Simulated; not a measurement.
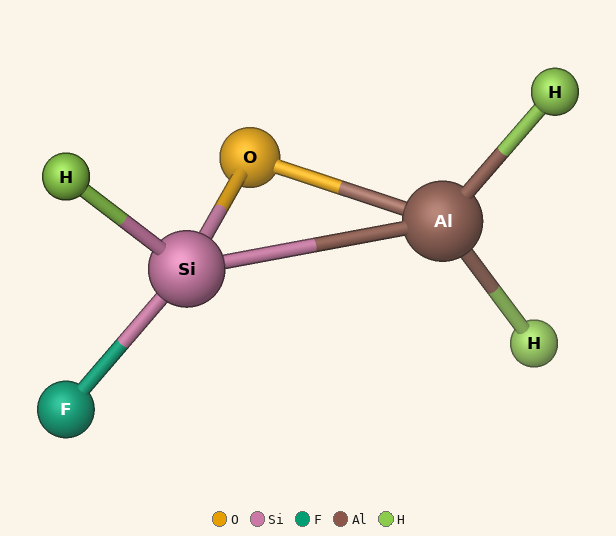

State: charge −1, singlet. Computed geometry: PBE-D4/def2-SVPD optimisation. No frequency run is at hand to confirm it as a minimum. Properties computed with RKS PBE-D4/def2-SVPD.

> What is the dispersion correction?

−15.8 kJ/mol.

Time and hardware: the run behind this (7 atoms in its input) took 19 s of wall time on 2 threads of Arm Neoverse V2. The host was shared with other jobs. The program was a development build.
